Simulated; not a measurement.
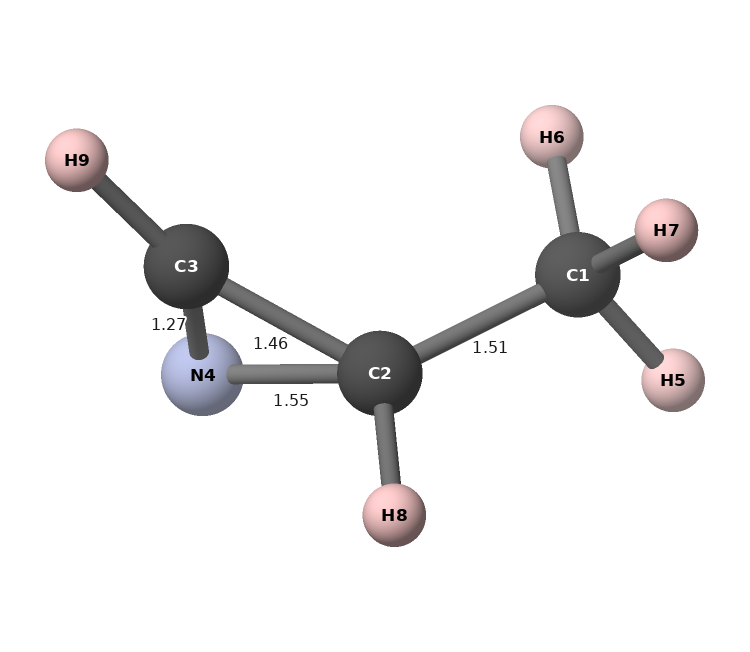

Bond lengths are marked in Å; every bond is drawn as one stick. The computed structure is the end point of a PBE-D4/def2-SVP optimisation. No frequency run is at hand to confirm it as a minimum.

Question: Assign a bond order to each marked bond.

Answer: C1–C2 single; C2–C3 single; C2–N4 single; C3–N4 double.

Question: Give the structure as SMILES.

Answer: C[C@H]1C=N1

Cost: the calculation behind this (9 atoms in its input) took 9 s on 2 threads of Arm Neoverse V1. The host was shared, so the time is rough. The program was a development build.
